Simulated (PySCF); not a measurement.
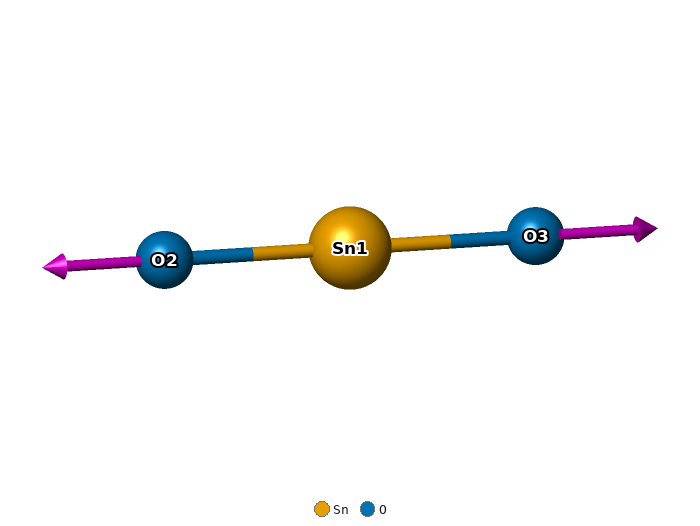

The arrows show one normal mode. Harmonic vibrations computed with RKS-based PBE0, Sn x2c-TZVPall, O x2c-TZVPall; spin-free X2C-1e, Gaussian nucleus; density fitting (PySCF 2.14.0) at a stationary point of the same level.

### What kind of motion is it?

Mostly in-phase stretching of 2 Sn–O bonds.

### At what wavenumber does it lie?

803 cm⁻¹, symmetry σg+ in D∞h, infrared intensity 0.0 km/mol; it is mode 3 of 4 counted from the lowest.

Run time: the PySCF run behind this (3 atoms in its input) took 36 s of wall time on 4 threads (processor not recorded).
